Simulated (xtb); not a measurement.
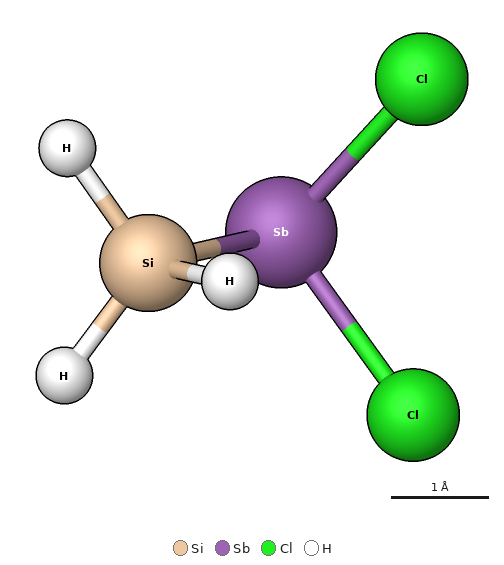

The structure as given in the input (ball-and-stick view, seen at a tilt). Sticks mark near contacts.

Run report: SiSbH3Cl2, energy and gradient calculation

SiSbH3Cl2, SMILES [SiH3][Sb]([Cl])[Cl], computed with GFN-FF (xtb 6.7.1).

The geometry was optimised with GFN2-xTB.

Output:
```
* xtb version 6.7.1
   ID    Z sym.   atoms
    1   14 Si     1
    2   51 Sb     2
    3   17 Cl     3, 4
    4    1 H      5-7

           -------------------------------------------------
          |                Calculation Setup                |
           -------------------------------------------------

          program call               : xtb geom.xyz --grad -I xcontrol --gff
          coordinate file            : geom.xyz
          omp threads                :                     1

          ==================== Thresholds ====================
          CN  :   150.00000
          rep :   500.00000
          disp:  2500.00000
          HB1 :   250.00000
          HB2 :   450.00000

          Pauling EN used:
          Z : 1  EN :  2.20
          Z :14  EN :  1.90
          Z :17  EN :  3.16
          Z :51  EN :  2.05
          electric field strengths (au): 0.000

           -------------------------------------------------
          |           Force Field Initialization            |
           -------------------------------------------------

          distances ...
          ----------------------------------------
          generating topology and atomic info file ...
          pair mat ...
          computing topology distances matrix with Floyd-Warshall algo ...
          making topology EEQ charges ...
          #fragments for EEQ constrain: 1
          ----------------------------------------
          generating topology and atomic info file ...
          pair mat ...
          computing topology distances matrix with Floyd-Warshall algo ...
          making topology EEQ charges ...
          #fragments for EEQ constrain: 1
          rings ...
          # BATM   12
          # H in HB   3

  atom   neighbors  erfCN metchar sp-hybrid imet pi  qest     coordinates
    1  Si      4    3.43   0.04         3    0    0   0.030   -0.674028    1.774472   -0.389340
    2  Sb      3    2.73   0.03         3    0    0   0.206   -0.617014   -2.586771    1.880145
    3  Cl      1    0.97   0.00         0    0    0  -0.158    3.777392   -2.305806    2.738534
    4  Cl      1    0.97   0.00         0    0    0  -0.158   -0.156413   -4.819576   -1.988408
    5  H       1    0.96   0.01         0    0    0   0.027   -0.421692    3.731718    1.542205
    6  H       1    0.96   0.01         0    0    0   0.027   -3.132032    2.050410   -1.617795
    7  H       1    0.96   0.01         0    0    0   0.027    1.339627    2.027053   -2.251703

          #atoms :   7
          #bonds :   6
          #angl  :   9
          #tors  :   6
          #nmol  :   1
          #optfrag :   1
           -------------------------------------------------
          |                   G F N - F F                   |
          |          A general generic force-field          |
          |                  Version 1.0.3                  |
           -------------------------------------------------
          Number of HB bonds (bound hydrogen)     9
          Number of HB bonds (unbound hydrogen)   6
          Number of XB bonds                      0

 E+G (total)                   0 d,  0 h,  0 min,  0.000 sec
 distance/D3 list               ...        0 min,  0.000 sec (  1.283%)
 non bonded repulsion           ...        0 min,  0.000 sec (  4.926%)
 dCN                            ...        0 min,  0.000 sec (  3.143%)
 EEQ energy and q               ...        0 min,  0.000 sec ( 17.145%)
 D3                             ...        0 min,  0.000 sec (  9.703%)
 EEQ gradient                   ...        0 min,  0.000 sec (  2.381%)
 bonds                          ...        0 min,  0.000 sec (  9.062%)
 bend and torsion               ...        0 min,  0.000 sec ( 11.309%)
 bonded ATM                     ...        0 min,  0.000 sec (  2.932%)
 HB/XB (incl list setup)        ...        0 min,  0.000 sec ( 27.844%)

         :::::::::::::::::::::::::::::::::::::::::::::::::::::
         ::                     SUMMARY                     ::
         :::::::::::::::::::::::::::::::::::::::::::::::::::::
         :: total energy              -0.431336650166 Eh    ::
         :: gradient norm              0.022803782708 Eh/a0 ::
         ::.................................................::
         :: bond energy               -0.449968995919 Eh    ::
         :: angle energy               0.015712325837 Eh    ::
         :: torsion energy             0.000014610609 Eh    ::
         :: repulsion energy           0.023876486938 Eh    ::
         :: electrostat energy        -0.016063232417 Eh    ::
         :: dispersion energy         -0.004865242993 Eh    ::
         :: HB energy                  0.000000000000 Eh    ::
         :: XB energy                  0.000000000000 Eh    ::
         :: bonded atm energy         -0.000042602221 Eh    ::
         :: external energy            0.000000000000 Eh    ::
         :: add. restraining           0.000000000000 Eh    ::
         :: total charge               0.000000000000 e     ::
         :::::::::::::::::::::::::::::::::::::::::::::::::::::

           -------------------------------------------------
          |                Property Printout                |
           -------------------------------------------------

molecular dipole:
                 x           y           z       tot (Debye)
 q only:       -0.807       0.900       0.195       3.112

           -------------------------------------------------
          | TOTAL ENERGY               -0.431336650166 Eh   |
          | GRADIENT NORM               0.022803782708 Eh/α |
           -------------------------------------------------
########################################################################
[WARNING] Runtime exception occurred
-1- gfnff_setup: Could not read topology file.
########################################################################

------------------------------------------------------------------------
------------------------------------------------------------------------
 total:
 *  cpu-time:     0 d,  0 h,  0 min,  0.002 sec
 * ratio c/w:     1.000 speedup
 SCF:
 *  cpu-time:     0 d,  0 h,  0 min,  0.000 sec
 * ratio c/w:     0.933 speedup
```

Standard error:
```
normal termination of xtb
```

This output came from the following input.

Input file (geom.xyz):
```
7

Si    -0.35668     0.93901    -0.20603
Sb    -0.32651    -1.36886     0.99493
Cl     1.99891    -1.22018     1.44917
Cl    -0.08277    -2.55041    -1.05222
H     -0.22315     1.97474     0.81610
H     -1.65740     1.08503    -0.85610
H      0.70890     1.07267    -1.19155
```

File xcontrol:
```
$chrg 0
$spin 0
$end
```

Run as:
```bash
xtb geom.xyz --grad -I xcontrol --gff > run.log 2> xtb.err
```

Key numbers:

```tsv
quantity	value
outcome	converged
total energy	−0.431337 hartree
dispersion energy	−0.004865 hartree
largest force	0.846 eV/Å
dipole moment	3.11 D
hardware	1 thread of Arm Neoverse V2, 24 GiB of memory available, shared host
peak memory	0.075 GiB
```
